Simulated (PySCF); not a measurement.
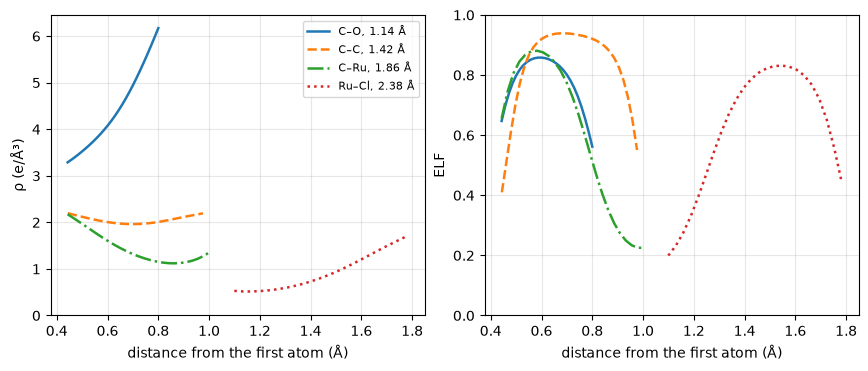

C$_{7}$H$_{5}$ClO$_{2}$Ru (SMILES [O+]#[C-]->[Ru+]1234([Cl])(<-[C-]#[O+])<-[cH]5[cH]->1[cH]->2[cH-]->3[cH]->45). Electron density and electron localisation function along straight lines between neighbouring atoms. The curves leave out the atomic cores.

Geometry: PBE0-D3(BJ)/def2-SVP; core potentials replace the inner electrons of Ru.

Method: PBE0/def2-SVPD, SCF density, gas phase, scalar-relativistic core potentials on the heavy atoms (PySCF 2.14.0).

| atom | x (Å) | y (Å) | z (Å) |
| --- | --- | --- | --- |
| Ru | -0.1256 | -0.1105 | -0.7085 |
| C | -1.0920 | 0.1433 | 1.3073 |
| C | -0.1129 | 1.1718 | 1.0849 |
| C | 1.1602 | 0.5479 | 0.9572 |
| C | 0.9781 | -0.8704 | 1.0995 |
| C | -0.4071 | -1.1007 | 1.3106 |
| H | -2.1606 | 0.2875 | 1.4528 |
| H | -0.3037 | 2.2433 | 1.0494 |
| H | 2.1092 | 1.0604 | 0.8068 |
| H | 1.7563 | -1.6300 | 1.0603 |
| H | -0.8789 | -2.0798 | 1.3806 |
| C | 1.1993 | -0.1596 | -2.0197 |
| O | 2.0376 | -0.1858 | -2.7968 |
| C | -1.1891 | 0.9819 | -1.7823 |
| O | -1.8530 | 1.6663 | -2.4126 |
| Cl | -1.1521 | -1.9994 | -1.7233 |

What can be read from the curves?

Answer. C–O (1.14 Å): ρ is about 3.9 e/Å³ halfway; the ELF peaks at about 0.85 between the atoms: a short, multiple covalent bond.
C–C (1.42 Å): ρ is about 2 e/Å³ halfway; the ELF peaks at about 0.95 between the atoms (localised, covalent bonding).
C–Ru (1.86 Å): ρ at the midpoint is about 1.2 e/Å³; the ELF peaks at about 0.90 in the valence shell of C, 0.6 Å from its nucleus, and is about 0.25 at the midpoint.
Ru–Cl (2.38 Å): ρ is about 0.52 e/Å³ halfway; the ELF peaks at about 0.85 in the valence shell of Cl, 0.8 Å from its nucleus, and is about 0.35 at the midpoint.

Time and hardware: the TDDFT PBE0/def2-SVPD run behind this (16 atoms in its input) took 28 min of wall time on one thread of Intel Xeon at 2.5 GHz, with a peak memory of 1.5 GiB. The host was shared with other jobs.
